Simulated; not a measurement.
**What a change does: single-point calculation on C2H6CuN4S2**

System: C2H6CuN4S2 (cis-Cu(NH3)2(NCS)2), charge −1, multiplicity 3.
Method of run 1: UKS SPW92 (LDA)/def2-TZVP.

The geometry comes from this level: r2SCAN-D4/def2-SVP. Text and figures count atoms from 1; the logs count them from 0 in places.

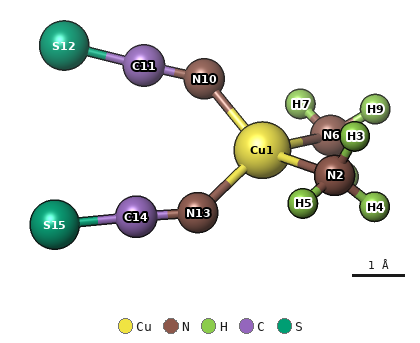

The structure as given in the input (ball-and-stick view, seen at a tilt; atoms are numbered from 1 in the order of the input). Sticks mark near contacts.

**The input, run 1**
```yaml
crystal:
  periodic: [false, false, false]
  atoms:
    - {symbol: Cu, position_ang: [0.135414, 0.151087, -0.006872]}
    - {symbol: N, position_ang: [2.171496, 0.189171, 0.548664]}
    - {symbol: H, position_ang: [2.403457, 0.440292, 1.512214]}
    - {symbol: H, position_ang: [2.823329, 0.695350, -0.054402]}
    - {symbol: H, position_ang: [2.374047, -0.808063, 0.433955]}
    - {symbol: N, position_ang: [-0.065790, 2.150437, -0.656320]}
    - {symbol: H, position_ang: [-1.076768, 2.246734, -0.526344]}
    - {symbol: H, position_ang: [0.140919, 2.368725, -1.633234]}
    - {symbol: H, position_ang: [0.375367, 2.877783, -0.089935]}
    - {symbol: N, position_ang: [-1.670126, 0.190940, 0.648134]}
    - {symbol: C, position_ang: [-2.557277, -0.603021, 0.806980]}
    - {symbol: S, position_ang: [-3.763812, -1.626522, 1.043944]}
    - {symbol: N, position_ang: [0.337325, -1.670524, -0.584237]}
    - {symbol: C, position_ang: [-0.364236, -2.642587, -0.658471]}
    - {symbol: S, position_ang: [-1.263354, -3.959820, -0.784078]}
basis:
  gaussian: {orbitals: def2-TZVP, initial_orbitals: start.molden}
total_charge: -1
magnetization: {spin_polarized: true, initial_magnetization: 2}
hamiltonian: {xc: lda}
scf: {omitted_lower_state_checks: [starts]}
output: {orbitals: {seedname: orbitals}}
```

Command:
```bash
dft run in.yaml --threads 4 --pin off --events-out ev --progress --plain --max-ram 6963MiB
```

Hardware: 4 threads of Arm Neoverse V2, 23 GiB of memory available, shared host.

**Output (run 1)**
```
Functional definition: SPW92
  exchange = slater_x
  correlation = pw_c
these checks for a lower state are left out or cut short: starts
2219 factors; their error is unknown
mean field evaluation 1: about -74231.0986 eV, gradient 3.8e1 eV
mean field evaluation 2: about -74232.1789 eV, gradient 1.8e0 eV
mean field evaluation 4: about -74232.3033 eV, gradient 6.0e-3 eV
mean field evaluation 8: about -74232.2461 eV, gradient 1.2e-5 eV
mean field -74232.24607093 eV, -2727.9847266833 hartree, gradient 3.3e-5 eV, S^2 2.001227; 0 other end points of the search recorded, 0 dependent functions left out
reference -74232.24612526 eV, -2727.9847286799 hartree; 55, 53 occupied and 286, 288 virtual orbitals, 2219 factors
Total energy: -74232.24612526 eV, -2727.9847286799 hartree
Checks for a lower state left out: starts
```

The input of run 2 differs as follows (lines with − go, lines with + come):
```diff
-magnetization: {spin_polarized: true, initial_magnetization: 2}
```

What does this change do to the results?

With the same method and basis, run 2 lies 48.3 kcal/mol lower. The HOMO goes from 1.77 to 0.55 eV. The LUMO goes from −1.16 to 1.83 eV. Where the LUMO lies below the HOMO, the two belong to different spins, or the levels aren't filled from the bottom. On the same kind of shared host run 2 took about 0.49 times as long.

**Output (run 2)**
```
Functional definition: SPW92
  exchange = slater_x
  correlation = pw_c
these checks for a lower state are left out or cut short: starts
2219 factors; their error is unknown
mean field evaluation 1: about -74233.4604 eV, gradient 5.3e1 eV
mean field evaluation 2: about -74234.3805 eV, gradient 1.4e0 eV
mean field evaluation 4: about -74234.3385 eV, gradient 4.1e-1 eV
mean field evaluation 8: about -74234.3387 eV, gradient 1.8e-5 eV
mean field -74234.33873182 eV, -2728.0616305525 hartree, gradient 1.8e-5 eV, S^2 0.000000; 0 other end points of the search recorded, 0 dependent functions left out
reference -74234.33878411 eV, -2728.0616324741 hartree; 54, 54 occupied and 287, 287 virtual orbitals, 2219 factors
Total energy: -74234.33878411 eV, -2728.0616324741 hartree
Checks for a lower state left out: starts
```

**The two runs side by side**

| quantity | run 1 | run 2 |
| --- | --- | --- |
| outcome | converged | converged |
| total energy (hartree) | −2727.984729 | −2728.061632 |
| HOMO (eV) | 1.77 | 0.55 |
| LUMO (eV) | −1.16 | 1.83 |
| ⟨S²⟩ | 2.001 | – |
| basis functions | 341 | 341 |
| wall time (shared host) | 7.5 s | 3.7 s |

For both runs: The highest filled orbital lies above zero: either the extra electron isn't bound at this level, or the self-interaction error of the functional lifts the level.
